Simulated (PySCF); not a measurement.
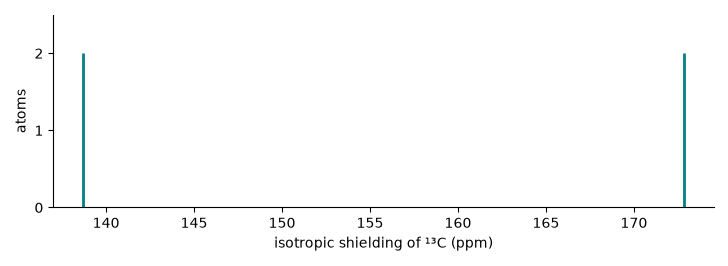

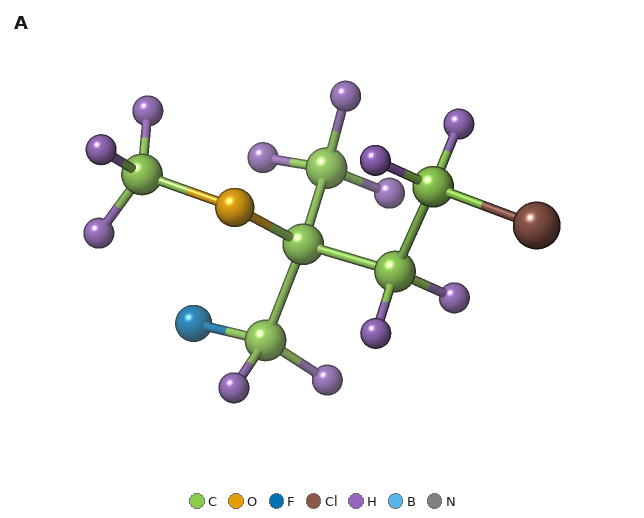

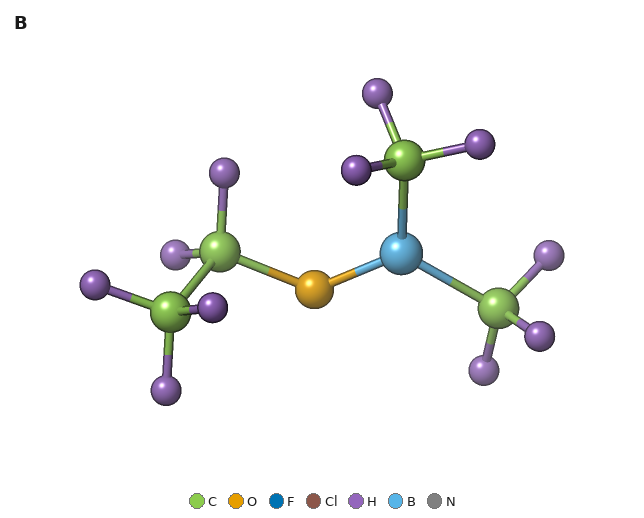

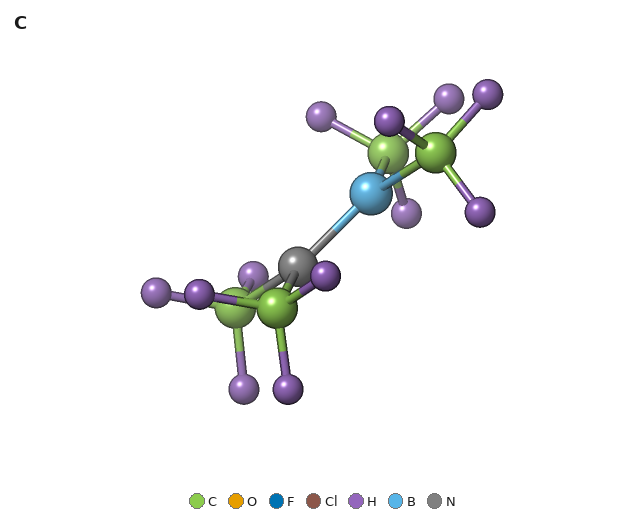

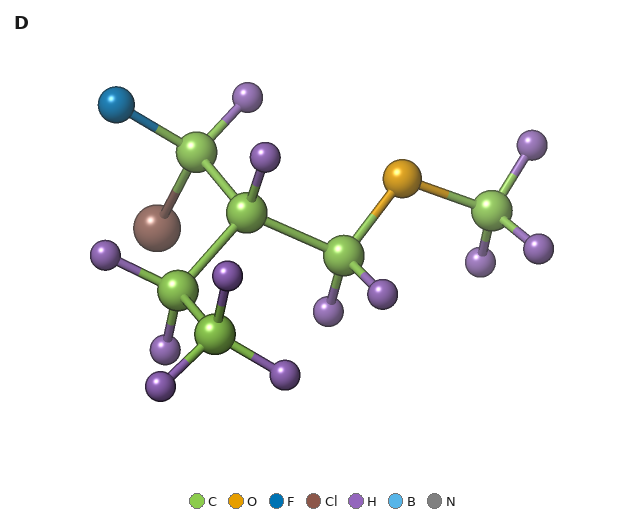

The sticks are computed shieldings of one of the molecules, for one fixed geometry (PBE0-D3(BJ)/def2-SVP) with near-equal lines merged to their mean. Low shielding means a high chemical shift. Method: GIAO B3LYP/pcSseg-1 NMR shielding, non-relativistic, gas phase (PySCF 2.14.0).

Match the spectrum to a structure.

C, `CB(C)N(C)C`. Its 4 C atoms give lines at 138.7 (2 atoms), 172.8 (2 atoms) ppm.

Timing: 4 timed runs behind this (B3LYP/pcSseg-1 NMR shielding; inputs of 17 to 21 atoms) took 15 to 34 s of wall time each, on one thread of Arm Neoverse V1 or Arm Neoverse V2. The hosts were shared with other jobs, which can slow a run.
